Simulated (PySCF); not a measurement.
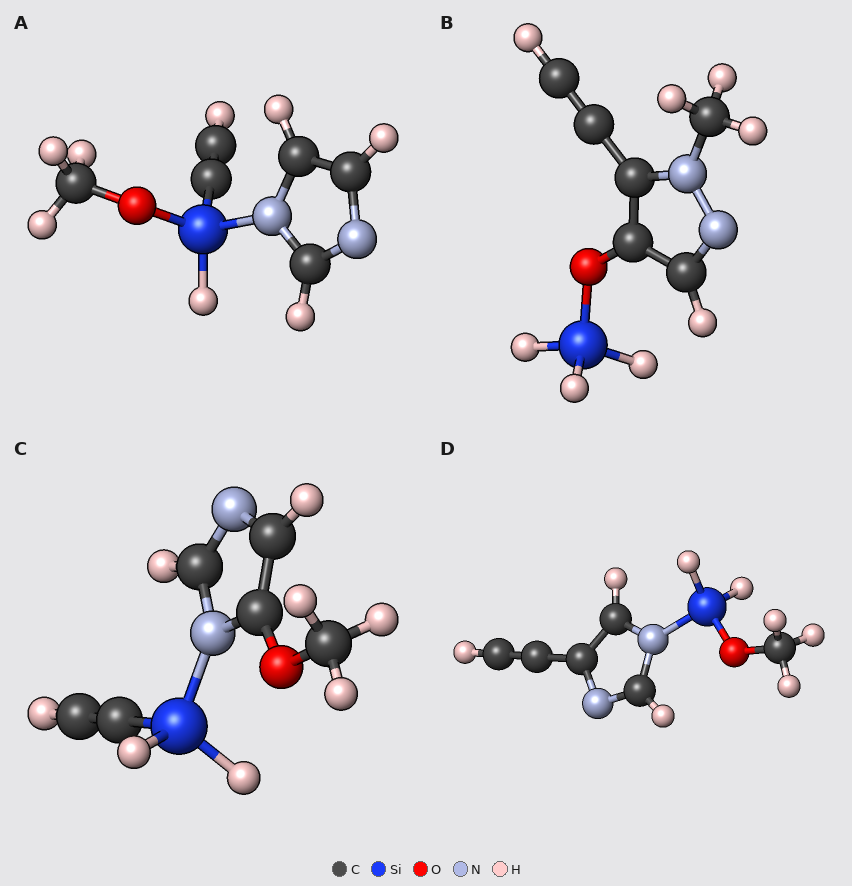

Simulated data, not a measurement (program: PySCF).

> Match each picture to its SMILES.
(1) C#Cc1cn([SiH2]OC)cn1
(2) C#C[SiH2]n1cncc1OC
(3) C#C[Si@H](OC)n1ccnc1
(4) C#Cc1c(O[SiH3])cnn1C

A is (3), B is (4), C is (2), D is (1).

Run times: 4 timed runs behind this (inputs of 18 atoms) needed 3.5 to 8.4 min of wall time each, on one thread of Intel Xeon at 2.7 GHz. The hosts were shared, so the times are rough.
